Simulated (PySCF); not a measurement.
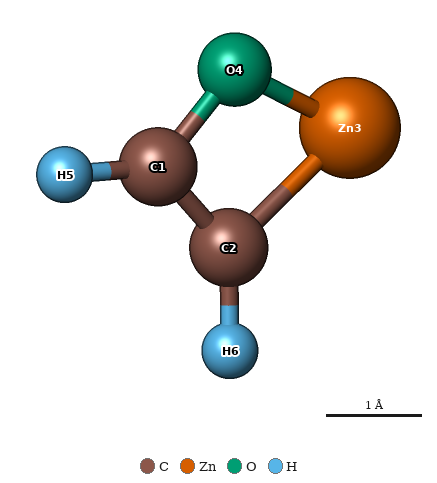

**Figure 1.** The structure as given in the input (ball-and-stick view, seen at a tilt; atoms are numbered from 1 in the order of the input). Sticks mark near contacts. Bond lengths as drawn: C–C 1.28 Å, C–H 1.09 to 1.14 Å, C–O 1.34 Å, C–Zn 1.91 Å and O–Zn 1.65 Å.

C₂H₂OZn: geometry relaxation (part 1 of 2)

The run: geometry relaxation of C₂H₂OZn. Method and program: HF/LANL2TZ, RHF, core potentials lanl2tz (PySCF 2.14.0).

The geometry: force field. Figures and captions count atoms from 1; the log counts them from 0 in places.

Input (run.py):
```python
from pyscf import gto
from pyscf.geomopt.geometric_solver import kernel as optimise

molecule = gto.M(
    atom='start.xyz',
    verbose=3,
    basis={'default': 'lanl2tz', 'C': '6-311g**', 'O': '6-311g**', 'H': '6-311g**'},
    max_memory=1860,
    ecp={'Zn': 'lanl2tz'},
    charge=0,
)

hf = molecule.RHF()
hf.max_cycle = 100
hf = hf.newton()
converged, mol_eq = optimise(hf, maxsteps=100, convergence_set='GAU_TIGHT')
print('converged:', converged)
print(mol_eq.tostring())

hf.reset(mol_eq)
molecule = mol_eq
hf.kernel()
energy = hf.e_tot
print('E(%s) = %.9f' % ('HF', energy))
```

File start.xyz:
```
6
C2H2OZn
C     -0.349600     0.344900    -0.524600
C      0.249100     0.169600     0.594400
Zn     0.629100    -1.685200     0.347000
O     -0.134500    -0.925500    -0.903900
H     -0.876500     1.238800    -1.007500
H      0.524400     0.793300     1.448400
```

Hardware: 1 thread of Intel Xeon @ 2.50GHz (Skylake/Cascade Lake), 189 GiB of memory available, shared host.

Run as:
```bash
OMP_NUM_THREADS=1 python run.py
```

The program's output:
```
#|     Arguments passed to driver run_optimizer():      |#
convergence_set           GAU_TIGHT
customengine              <pyscf.geomopt.geometric_solver.PySCFEngine object>
maxiter                   100
----------------------------------------------------------
Custom engine selected.
Bonds will be generated from interatomic distances less than 1.20 times sum of covalent radii
18 internal coordinates being used (instead of 18 Cartesians)
Internal coordinate system (atoms numbered from 1):
Distance 1-2
Distance 1-4
Distance 1-5
Distance 2-3
Distance 2-6
Distance 3-4
Angle 2-1-5
Angle 4-1-5
Angle 1-2-6
Angle 3-2-6
Angle 2-3-4
Angle 1-4-3
Out-of-Plane 1-2-4-5
Out-of-Plane 2-1-3-6
Dihedral 4-1-2-3
Dihedral 4-1-2-6
Dihedral 5-1-2-3
Dihedral 5-1-2-6
Dihedral 2-1-4-3
Dihedral 5-1-4-3
Dihedral 1-2-3-4
Dihedral 6-2-3-4
Dihedral 2-3-4-1
Translation-X 1-6
Translation-Y 1-6
Translation-Z 1-6
Rotation-A 1-6
Rotation-B 1-6
Rotation-C 1-6
<class 'geometric.internal.Distance'> : 6
<class 'geometric.internal.Angle'> : 6
<class 'geometric.internal.OutOfPlane'> : 2
<class 'geometric.internal.Dihedral'> : 9
<class 'geometric.internal.TranslationX'> : 1
<class 'geometric.internal.TranslationY'> : 1
<class 'geometric.internal.TranslationZ'> : 1
<class 'geometric.internal.RotationA'> : 1
<class 'geometric.internal.RotationB'> : 1
<class 'geometric.internal.RotationC'> : 1
> ===== Optimization Info: ====
> Job type: Energy minimization
> Maximum number of optimization cycles: 100
> Initial / maximum trust radius (Angstrom): 0.100 / 0.300
> Convergence Criteria:
> Will converge when all 5 criteria are reached:
>  |Delta-E| < 1.00e-06
>  RMS-Grad  < 1.00e-05
>  Max-Grad  < 1.50e-05
>  RMS-Disp  < 4.00e-05
>  Max-Disp  < 6.00e-05
> === End Optimization Info ===

Geometry optimization cycle 1
Cartesian coordinates (Angstrom)
 Atom        New coordinates             dX        dY        dZ
   C  -0.349600   0.344900  -0.524600    0.000000  0.000000  0.000000
   C   0.249100   0.169600   0.594400    0.000000  0.000000  0.000000
  Zn   0.629100  -1.685200   0.347000    0.000000  0.000000 -0.000000
   O  -0.134500  -0.925500  -0.903900    0.000000  0.000000  0.000000
   H  -0.876500   1.238800  -1.007500    0.000000  0.000000  0.000000
   H   0.524400   0.793300   1.448400    0.000000  0.000000  0.000000

WARN: Mole.unit (angstrom) is changed to Bohr

converged SCF energy = -215.0734746755
--------------- SecondOrderRHF_Scanner gradients ---------------
         x                y                z
0 C    -0.0074126449     0.0060242457    -0.0121840323
1 C    -0.0341713690    -0.1290918365    -0.1468833998
2 Zn    -0.0651655493     0.0844270896    -0.0944000415
3 O     0.1169772838     0.0014349238     0.2520068491
4 H    -0.0190748743     0.0439551792    -0.0086417340
5 H     0.0088471539    -0.0067496018     0.0101023585
----------------------------------------------
cycle 1: E = -215.073474676  dE = -215.073  norm(grad) = 0.373795
Step    0 : Gradient = 1.526e-01/2.778e-01 (rms/max) Energy = -215.0734746755
Hessian Eigenvalues: 2.30186e-02 2.44256e-02 2.47535e-02 ... 4.06646e-01 5.36007e-01 6.94243e-01

Geometry optimization cycle 2
Cartesian coordinates (Angstrom)
 Atom        New coordinates             dX        dY        dZ
   C  -0.322887   0.290162  -0.505305    0.026713 -0.054738  0.019295
   C   0.265841   0.226162   0.660518    0.016741  0.056562  0.066118
  Zn   0.604799  -1.674751   0.306233   -0.024301  0.010449 -0.040767
   O  -0.189941  -0.946754  -1.027590   -0.055441 -0.021254 -0.123690
   H  -0.839591   1.165863  -0.977068    0.036909 -0.072937  0.030432
   H   0.523780   0.875218   1.497013   -0.000620  0.081918  0.048613
converged SCF energy = -215.154769767254
--------------- SecondOrderRHF_Scanner gradients ---------------
         x                y                z
0 C    -0.0118903182     0.0181800310    -0.0114819753
1 C    -0.0243133800    -0.0563902093    -0.0820542557
2 Zn    -0.0413669566     0.0415356051    -0.0644850979
3 O     0.0781319515    -0.0272940788     0.1455687526
4 H    -0.0124533714     0.0291558573    -0.0038121897
5 H     0.0118920747    -0.0051872053     0.0162647659
----------------------------------------------
cycle 2: E = -215.154769767  dE = -0.0812951  norm(grad) = 0.219533
Step    1 : Displace = 9.111e-02/1.372e-01 (rms/max) Trust = 1.000e-01 (=) Grad = 8.962e-02/1.675e-01 (rms/max) E (change) = -215.1547697673 (-8.130e-02) Quality = 0.902
Hessian Eigenvalues: 2.30181e-02 2.44270e-02 2.47541e-02 ... 4.17056e-01 5.65765e-01 6.89650e-01

Geometry optimization cycle 3
Cartesian coordinates (Angstrom)
 Atom        New coordinates             dX        dY        dZ
   C  -0.261756   0.201901  -0.453248    0.061132 -0.088261  0.052057
   C   0.299042   0.244696   0.755848    0.033201  0.018534  0.095330
  Zn   0.619301  -1.637818   0.251096    0.014502  0.036933 -0.055137
   O  -0.339683  -0.912451  -1.171613   -0.149742  0.034304 -0.144023
   H  -0.732104   1.046032  -0.909901    0.107487 -0.119830  0.067168
   H   0.457199   0.993539   1.481618   -0.066580  0.118320 -0.015395
converged SCF energy = -215.199221232329
--------------- SecondOrderRHF_Scanner gradients ---------------
         x                y                z
0 C     0.0134917482    -0.0101077148     0.0036540272
1 C    -0.0071187453     0.0189609474     0.0029663774
2 Zn    -0.0186503911     0.0258134842    -0.0248052727
3 O     0.0068417004    -0.0110983709     0.0155339671
4 H     0.0036632303    -0.0114196662     0.0045449547
5 H     0.0017724575    -0.0121486796    -0.0018940538
----------------------------------------------
cycle 3: E = -215.199221232  dE = -0.0444515  norm(grad) = 0.0554626
Step    2 : Displace = 1.431e-01/2.101e-01 (rms/max) Trust = 1.414e-01 (+) Grad = 2.264e-02/4.037e-02 (rms/max) E (change) = -215.1992212323 (-4.445e-02) Quality = 0.955
Hessian Eigenvalues: 2.32012e-02 2.44511e-02 2.48552e-02 ... 4.99396e-01 5.81124e-01 6.90116e-01

Geometry optimization cycle 4
Cartesian coordinates (Angstrom)
 Atom        New coordinates             dX        dY        dZ
   C  -0.287953   0.213638  -0.448173   -0.026197  0.011736  0.005075
   C   0.316487   0.221096   0.750708    0.017445 -0.023599 -0.005140
  Zn   0.620648  -1.697631   0.291695    0.001347 -0.059813  0.040599
   O  -0.305537  -0.895957  -1.191564    0.034146  0.016494 -0.019951
   H  -0.751168   1.080843  -0.900916   -0.019065  0.034811  0.008985
   H   0.449523   1.013910   1.452049   -0.007676  0.020371 -0.029569
converged SCF energy = -215.203794203375
--------------- SecondOrderRHF_Scanner gradients ---------------
         x                y                z
0 C    -0.0073036820     0.0093386257     0.0060040790
1 C     0.0021756044     0.0037210592     0.0025775087
2 Zn    -0.0061410788     0.0032204607    -0.0085414556
3 O     0.0085742762    -0.0125630207     0.0018497301
4 H     0.0012174218    -0.0015182009    -0.0013121136
5 H     0.0014774584    -0.0021989239    -0.0005777487
----------------------------------------------
cycle 4: E = -215.203794203  dE = -0.00457297  norm(grad) = 0.0238851
Step    3 : Displace = 4.422e-02/7.000e-02 (rms/max) Trust = 2.000e-01 (+) Grad = 9.751e-03/1.532e-02 (rms/max) E (change) = -215.2037942034 (-4.573e-03) Quality = 1.064
Hessian Eigenvalues: 2.34293e-02 2.44387e-02 2.88759e-02 ... 5.58003e-01 5.75787e-01 6.93611e-01

Geometry optimization cycle 5
Cartesian coordinates (Angstrom)
 Atom        New coordinates             dX        dY        dZ
   C  -0.269784   0.213913  -0.457962    0.018169  0.000275 -0.009788
   C   0.316653   0.208487   0.750732    0.000165 -0.012610  0.000025
  Zn   0.650892  -1.706463   0.294687    0.030244 -0.008832  0.002992
   O  -0.342062  -0.894755  -1.183357   -0.036525  0.001202  0.008207
   H  -0.740089   1.092992  -0.890900    0.011079  0.012149  0.010016
   H   0.426390   1.021726   1.440599   -0.023133  0.007816 -0.011450
converged SCF energy = -215.204537166224
--------------- SecondOrderRHF_Scanner gradients ---------------
         x                y                z
0 C     0.0041363334     0.0109197357     0.0015667114
1 C    -0.0007463753    -0.0027470751     0.0011384517
2 Zn    -0.0008482655    -0.0011660495    -0.0043243276
3 O     0.0001947425    -0.0090708303     0.0020340431
4 H    -0.0018877178     0.0002878705    -0.0010925014
5 H    -0.0008487173     0.0017763486     0.0006776228
----------------------------------------------
cycle 5: E = -215.204537166  dE = -0.000742963  norm(grad) = 0.0162669
Step    4 : Displace = 2.597e-02/3.650e-02 (rms/max) Trust = 2.828e-01 (+) Grad = 6.641e-03/1.178e-02 (rms/max) E (change) = -215.2045371662 (-7.430e-04) Quality = 0.924
Hessian Eigenvalues: 2.34690e-02 2.44062e-02 5.00000e-02 ... 5.34574e-01 5.68053e-01 6.84467e-01

Geometry optimization cycle 6
Cartesian coordinates (Angstrom)
 Atom        New coordinates             dX        dY        dZ
   C  -0.275596   0.201712  -0.455767   -0.005812 -0.012200  0.002194
   C   0.320377   0.205506   0.748441    0.003725 -0.002980 -0.002292
  Zn   0.645507  -1.707755   0.307458   -0.005385 -0.001291  0.012771
   O  -0.336030  -0.882094  -1.198854    0.006032  0.012660 -0.015497
   H  -0.735856   1.091474  -0.876162    0.004233 -0.001519  0.014738
   H   0.423597   1.027056   1.428684   -0.002793  0.005330 -0.011915
converged SCF energy = -215.204929944638
--------------- SecondOrderRHF_Scanner gradients ---------------
         x                y                z
0 C     0.0012315010     0.0021142410     0.0038944380
1 C     0.0003138397    -0.0013724851    -0.0002411007
2 Zn    -0.0008845782    -0.0006188711    -0.0021646426
3 O     0.0003534031    -0.0021349984    -0.0005279665
4 H    -0.0002190354    -0.0002661239    -0.0006999072
5 H    -0.0007951303     0.0022782375    -0.0002608210
----------------------------------------------
cycle 6: E = -215.204929945  dE = -0.000392778  norm(grad) = 0.00636443
Step    5 : Displace = 1.443e-02/2.038e-02 (rms/max) Trust = 3.000e-01 (+) Grad = 2.598e-03/4.599e-03 (rms/max) E (change) = -215.2049299446 (-3.928e-04) Quality = 1.138
Hessian Eigenvalues: 2.34763e-02 2.44088e-02 5.00000e-02 ... 5.10471e-01 6.05335e-01 6.95459e-01

Geometry optimization cycle 7
Cartesian coordinates (Angstrom)
 Atom        New coordinates             dX        dY        dZ
   C  -0.277928   0.199935  -0.460600   -0.002333 -0.001777 -0.004832
   C   0.318898   0.205643   0.745155   -0.001479  0.000137 -0.003285
  Zn   0.647650  -1.703941   0.315749    0.002143  0.003814  0.008291
   O  -0.336544  -0.879956  -1.201370   -0.000514  0.002139 -0.002516
   H  -0.735888   1.093614  -0.874110   -0.000032  0.002140  0.002052
   H   0.425812   1.020605   1.428975    0.002214 -0.006452  0.000291
converged SCF energy = -215.205022355753
--------------- SecondOrderRHF_Scanner gradients ---------------
         x                y                z
0 C     0.0000323703     0.0004075033     0.0011901966
1 C     0.0006082771    -0.0004696676     0.0006469088
2 Zn    -0.0007080619     0.0002162423    -0.0011958033
3 O     0.0004677678    -0.0004821520     0.0002499847
4 H     0.0002153716    -0.0003053896     0.0000452930
5 H    -0.0006157248     0.0006334636    -0.0009365798
----------------------------------------------
cycle 7: E = -215.205022356  dE = -9.24111e-05  norm(grad) = 0.00262371
Step    6 : Displace = 5.763e-03/9.426e-03 (rms/max) Trust = 3.000e-01 (=) Grad = 1.071e-03/1.406e-03 (rms/max) E (change) = -215.2050223558 (-9.241e-05) Quality = 1.408
Hessian Eigenvalues: 2.34727e-02 2.44146e-02 5.00000e-02 ... 5.30455e-01 5.94310e-01 6.85588e-01

Geometry optimization cycle 8
Cartesian coordinates (Angstrom)
 Atom        New coordinates             dX        dY        dZ
   C  -0.279740   0.199842  -0.465359   -0.001812 -0.000093 -0.004759
   C   0.316864   0.206470   0.742149   -0.002034  0.000827 -0.003007
  Zn   0.650418  -1.700717   0.322335    0.002768  0.003224  0.006587
   O  -0.337960  -0.879043  -1.202734   -0.001416  0.000913 -0.001364
   H  -0.737619   1.095556  -0.876438   -0.001731  0.001942 -0.002328
   H   0.430036   1.013792   1.433847    0.004224 -0.006813  0.004871
converged SCF energy = -215.205057246039
--------------- SecondOrderRHF_Scanner gradients ---------------
         x                y                z
0 C    -0.0003194564    -0.0005997876    -0.0007046188
1 C     0.0004751061    -0.0006780880     0.0004719651
2 Zn    -0.0004067587     0.0007463117    -0.0003564998
3 O     0.0003519408     0.0002381125     0.0007112957
4 H     0.0000660708     0.0001406533     0.0001476413
5 H    -0.0001669026     0.0001527981    -0.0002697835
----------------------------------------------
cycle 8: E = -215.205057246  dE = -3.48903e-05  norm(grad) = 0.00189011
Step    7 : Displace = 5.857e-03/9.123e-03 (rms/max) Trust = 3.000e-01 (=) Grad = 7.716e-04/9.789e-04 (rms/max) E (change) = -215.2050572460 (-3.489e-05) Quality = 1.136
Hessian Eigenvalues: 2.34684e-02 2.44139e-02 5.00000e-02 ... 5.38548e-01 5.98141e-01 6.92428e-01

Geometry optimization cycle 9
Cartesian coordinates (Angstrom)
 Atom        New coordinates             dX        dY        dZ
   C  -0.280042   0.200530  -0.466029   -0.000302  0.000688 -0.000671
   C   0.316257   0.207223   0.741572   -0.000607  0.000753 -0.000576
  Zn   0.651230  -1.700828   0.323503    0.000811 -0.000111  0.001167
   O  -0.338421  -0.878796  -1.202941   -0.000462  0.000247 -0.000208
   H  -0.738329   1.095582  -0.877904   -0.000710  0.000026 -0.001466
   H   0.431306   1.012189   1.435599    0.001270 -0.001603  0.001753
converged SCF energy = -215.205061443462
--------------- SecondOrderRHF_Scanner gradients ---------------
         x                y                z
0 C    -0.0002634553    -0.0001553934    -0.0006119210
1 C     0.0002956566    -0.0004667585     0.0003232401
2 Zn    -0.0001850531     0.0004640775    -0.0001066961
3 O     0.0001849407     0.0001161288     0.0004377095
4 H     0.0000317210     0.0000392574     0.0000833232
5 H    -0.0000638099     0.0000026882    -0.0001256556
```

The PySCF run behind this (6 atoms in its input) took 5.1 min (wall time) on one thread of Intel Xeon at 2.5 GHz (Skylake/Cascade Lake). The machine was shared, so the time is rough.
